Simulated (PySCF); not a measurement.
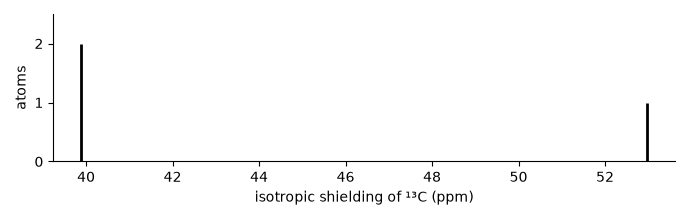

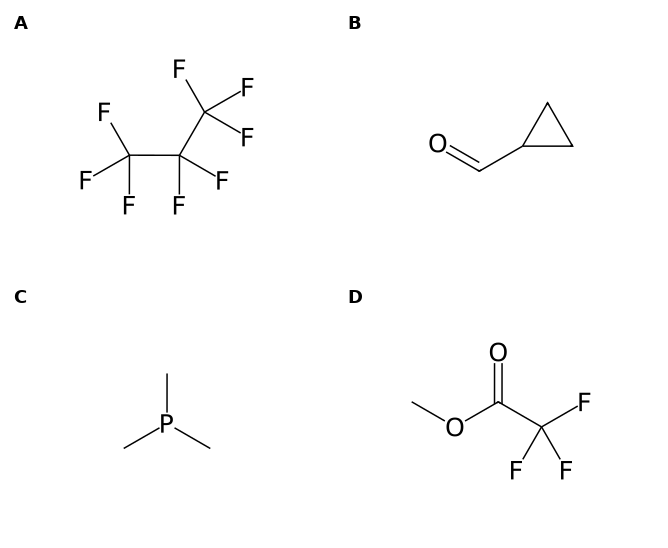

The sticks are computed shieldings of one of the molecules, for one fixed geometry (PBE0-D3(BJ)/def2-TZVP) without averaging over rotations. Low shielding means a high chemical shift. Method: GIAO WP04/pcSseg-2 NMR shielding, non-relativistic, IEF-PCM chloroform (PySCF 2.14.0).

Which molecule gives this pattern?

Answer. A, `FC(F)(F)C(F)(F)C(F)(F)F`. Its 3 C atoms give lines at 39.9 (2 atoms), 53.0 ppm.

Time and hardware: 4 timed runs behind this (WP04/pcSseg-2 NMR shielding; inputs of 11 to 13 atoms) took 39 s to 2.2 min of wall time each, on 2 threads of AMD EPYC or Intel Xeon at 2.5 GHz. The hosts were shared, so the times are rough.
